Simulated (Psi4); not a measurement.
# U-r2SCAN/def2-TZVP run of C2H3O (acetyl radical)

What is the vertical ionisation energy of C2H3O (acetyl radical) at U-r2SCAN/def2-TZVP? 

The calculation is run with Psi4 1.11.

3 further runs of the same task are left out: 3 set aside as unsound or not needed.

### 1 The system as given

C2H3O has 6 atoms, charge 0, and is taken as a doublet. As SMILES, `C[C]=O`. The coordinates come from a PBE0-D4/def2-TZVP relaxation.

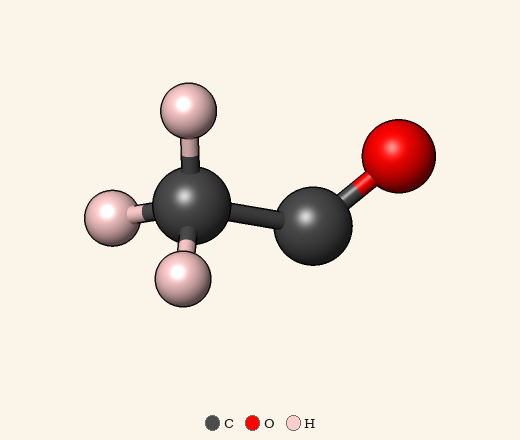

The structure, seen from a chosen angle (carbon dark grey, oxygen red, hydrogen pink).

### 2 Energy and forces at U-r2SCAN/def2-TZVP

c2h3o.xyz reads:

```xyz
6
C2H3O
C     -0.150600     0.360900    -0.246200
C     -0.095300    -0.937800     0.496900
O      0.811800    -1.439800     1.050900
H     -0.929700     0.983800     0.196900
H      0.814100     0.875700    -0.222400
H     -0.450200     0.157100    -1.276100
```

c2h3o.py reads:

```python
import psi4

psi4.set_memory(1600000000)
psi4.set_num_threads(1)
psi4.core.set_output_file('run.log', False)

with open('c2h3o.xyz') as f:
    atoms = ''.join(f.readlines()[2:])
m = psi4.geometry('0 2\n' + atoms + 'symmetry c1\nno_reorient\nno_com')

psi4.set_options({
    'basis': 'def2-TZVP',
    'reference': 'uks',
    'puream': True,
    'e_convergence': 1e-09,
    'd_convergence': 1e-08,
    'scf_type': 'pk',
    'dft_radial_points': 99,
    'dft_spherical_points': 590,
    'maxiter': 100,
})

e, wfn = psi4.gradient("r2scan", return_wfn=True)
psi4.oeprop(wfn, "MULLIKEN_CHARGES", "WIBERG_LOWDIN_INDICES", "DIPOLE", title="R2SCAN")
print('gradient / Eh bohr^-1')
print(e.np.round(6))
print(f'energy = {wfn.energy():.10f} Eh')
```

The run is started by

```
python c2h3o.py
```

run.log:

```text
[...]
  Running in c1 symmetry.
[...]
  Nuclear repulsion =   63.255822701475459
[...]
  Multiplicity = 2
[...]
  Nalpha       = 12
  Nbeta        = 11
[...]
    Number of basis functions: 111
[...]
   @UKS iter   1:  -152.89527026318780   -2.98021e-01   6.92522e-03 ADIIS/DIIS
[...]
   @UKS iter  13:  -153.15867150461145   -2.03215e-11   8.42844e-09 DIIS
[...]
   @S^2 Observed:                7.538074485E-01
[...]
    Orbital Energies [Eh]
    ---------------------
    Alpha Occupied:
       1A    -18.994165     2A    -10.128257     3A    -10.066243
       4A     -1.056810     5A     -0.737495     6A     -0.517720
       7A     -0.442462     8A     -0.433996     9A     -0.433054
      10A     -0.366517    11A     -0.360555    12A     -0.169422
    Alpha Virtual:
      13A     -0.057087    14A      0.055956    15A      0.100077
      16A      0.108297    17A      0.136493    18A      0.165003
      19A      0.214185    20A      0.215116    21A      0.264262
      22A      0.267228    23A      0.301122    24A      0.373042
      25A      0.418928    26A      0.424547    27A      0.445297
[...]
  @UKS Final Energy:  -153.15867150461145
   => Energetics <=
    Nuclear Repulsion Energy =             63.2558227014754593
    One-Electron Energy =                -332.4292136112051139
    Two-Electron Energy =                 136.4347310371961726
    DFT Exchange-Correlation Energy =     -20.4200116320779372
    Empirical Dispersion Energy =           0.0000000000000000
    VV10 Nonlocal Energy =                  0.0000000000000000
    Total Energy =                       -153.1586715046114477
[...]
  -Total Gradient:
     Atom            X                  Y                   Z
    ------   -----------------  -----------------  -----------------
       1       -0.000130822619    -0.001006344051     0.000521955427
       2        0.008353172741    -0.002964240582     0.004235101454
       3       -0.008367256500     0.004243501455    -0.004935270010
       4        0.000183979216    -0.000117195850     0.000176950528
       5       -0.000436578557    -0.000291679161     0.000030441631
       6        0.000226972279    -0.000162350355     0.000085388806
[...]
 Multipole Moments:
 ------------------------------------------------------------------------------------
     Multipole            Electronic (a.u.)      Nuclear  (a.u.)        Total (a.u.)
 ------------------------------------------------------------------------------------
 L = 1.  Multiply by 2.5417464519 to convert [e a0] to [Debye]
 Dipole X            :         -8.7170023            8.4153284           -0.3016739
 Dipole Y            :         25.2923297          -24.4968977            0.7954320
 Dipole Z            :        -16.8078993           16.2701640           -0.5377353
 Magnitude           :                                                    1.0064186
[...]
  Mulliken Charges: (a.u.)
   Center  Symbol    Alpha    Beta     Spin     Total
       1     C     3.11792  3.09146  0.02646 -0.20938
       2     C     3.31188  2.65559  0.65629  0.03253
       3     O     4.22266  3.96994  0.25272 -0.19260
       4     H     0.43423  0.43535 -0.00113  0.13042
       5     H     0.47924  0.41241  0.06683  0.10836
       6     H     0.43407  0.43525 -0.00118  0.13068
   Total alpha = 12.00000, Total beta = 11.00000, Total charge = -0.00000
  Wiberg Bond Indices using Orthogonal Lowdin Orbitals:
[...]
```

Standard output:

```text
gradient / Eh bohr^-1
[[-1.310e-04 -1.006e-03  5.220e-04]
 [ 8.353e-03 -2.964e-03  4.235e-03]
 [-8.367e-03  4.244e-03 -4.935e-03]
 [ 1.840e-04 -1.170e-04  1.770e-04]
 [-4.370e-04 -2.920e-04  3.000e-05]
 [ 2.270e-04 -1.620e-04  8.500e-05]]
energy = -153.1586715046 Eh
```

Run time: 47 s. Hardware: 1 thread of Intel Xeon 6975P-C (Granite Rapids), shared host; peak memory 0.64 GiB.

### 3 The singlet cation, same level

input.inp reads:

```
memory 1600 mb

molecule geom {
  1 1
  C     -0.28459275     0.68200216    -0.46525057
  C     -0.18009090    -1.77218516     0.93900491
  O      1.53407967    -2.72082767     1.98591318
  H     -1.75687838     1.85911256     0.37208707
  H      1.53842604     1.65483317    -0.42027509
  H     -0.85075470     0.29687597    -2.41147951
  units bohr
  symmetry c1
  no_reorient
  no_com
}

set {
  basis def2-TZVP
  puream true
  e_convergence 1e-09
  d_convergence 1e-08
  scf_type pk
  dft_radial_points 99
  dft_spherical_points 590
}

result, w = gradient('r2scan', return_wfn=True)
oeprop(w, 'LOWDIN_CHARGES', 'MAYER_INDICES', 'QUADRUPOLE', title='R2SCAN')
print_variables()
```

The run is started by

```
psi4 -i input.inp -o input.out -n 1
```

input.out:

```text
[...]
  Running in c1 symmetry.
[...]
  Nuclear repulsion =   63.255822754360722
[...]
  Multiplicity = 1
[...]
  Nalpha       = 11
  Nbeta        = 11
[...]
    Number of basis functions: 111
[...]
   @RKS iter   1:  -152.65522144927104   -5.79727e-02   5.92873e-03 ADIIS/DIIS
[...]
   @RKS iter  11:  -152.84690525729317   -9.20863e-12   8.43067e-09 DIIS
[...]
    Orbital Energies [Eh]
    ---------------------
    Doubly Occupied:
       1A    -19.362420     2A    -10.503376     3A    -10.351333
       4A     -1.394687     5A     -1.020468     6A     -0.815515
       7A     -0.740689     8A     -0.730774     9A     -0.727346
      10A     -0.648785    11A     -0.641705
[...]
  @RKS Final Energy:  -152.84690525729317
   => Energetics <=
    Nuclear Repulsion Energy =             63.2558227543607217
    One-Electron Energy =                -325.2798746468697004
    Two-Electron Energy =                 129.2045570021449237
    DFT Exchange-Correlation Energy =     -20.0274103669291321
    Empirical Dispersion Energy =           0.0000000000000000
    VV10 Nonlocal Energy =                  0.0000000000000000
    Total Energy =                       -152.8469052572931730
[...]
  -Total Gradient:
     Atom            X                  Y                   Z
    ------   -----------------  -----------------  -----------------
       1        0.044432363313     0.004573885531     0.010981376141
       2       -0.150805483069    -0.007355857866    -0.041506937550
       3        0.106383150170    -0.009450097167     0.037401200343
       4        0.003540450927    -0.000922611101    -0.000207912504
       5       -0.006152656154     0.012429473259    -0.009068914980
       6        0.002759372781     0.000807871796     0.002402321165
[...]
 Multipole Moments:
 ------------------------------------------------------------------------------------
     Multipole            Electronic (a.u.)      Nuclear  (a.u.)        Total (a.u.)
 ------------------------------------------------------------------------------------
 L = 1.  Multiply by 2.5417464519 to convert [e a0] to [Debye]
 Dipole X            :         -8.6290420            8.4153284           -0.2137136
 Dipole Y            :         24.0390490          -24.4968977           -0.4578487
 Dipole Z            :        -16.0791935           16.2701640            0.1909705
 Magnitude           :                                                    0.5401561
 L = 2.  Multiply by 1.3450342976 to convert [e a0^2] to [Debye ang]
 Quadrupole XX       :        -35.7944120           25.6849179          -10.1094941
 Quadrupole XY       :         33.8019790          -33.6143269            0.1876521
[...]
```

Wall time 29 s (1 thread of Intel Xeon 6975P-C (Granite Rapids), shared host); peak memory 0.64 GiB.

### 4 What came out

At U-r2SCAN/def2-TZVP:

| quantity | value |
| --- | --- |
| doublet C2H3O: total energy | -153.15867 Eh |
| doublet C2H3O: dipole moment | 2.56 D |
| doublet C2H3O: HOMO energy (highest over α and β) | -4.61 eV |
| doublet C2H3O: LUMO energy (lowest over α and β) | -2.14 eV |
| doublet C2H3O: ⟨S²⟩ | 0.754 |
| doublet C2H3O: largest force on an atom | 0.545 eV/Å |
| singlet cation: total energy | -152.84691 Eh |
| singlet cation: HOMO energy | -17.46 eV |
| singlet cation: LUMO energy | -12.27 eV |
| singlet cation: HOMO–LUMO gap | 5.19 eV |
| singlet cation: largest force on an atom | 8.052 eV/Å |
| vertical ionisation energy (to the singlet cation) | 8.484 eV |

**Reading.** Removing an electron at fixed nuclei costs 8.48 eV (819 kJ/mol). The largest force (doublet C2H3O) is 0.55 eV/Å: the shape isn't a stationary point for this species at this level. Only the singlet of the ionised species was computed; a triplet could lie lower. Mulliken charges (doublet C2H3O) run from -0.21 on C1 to +0.13 on H6.
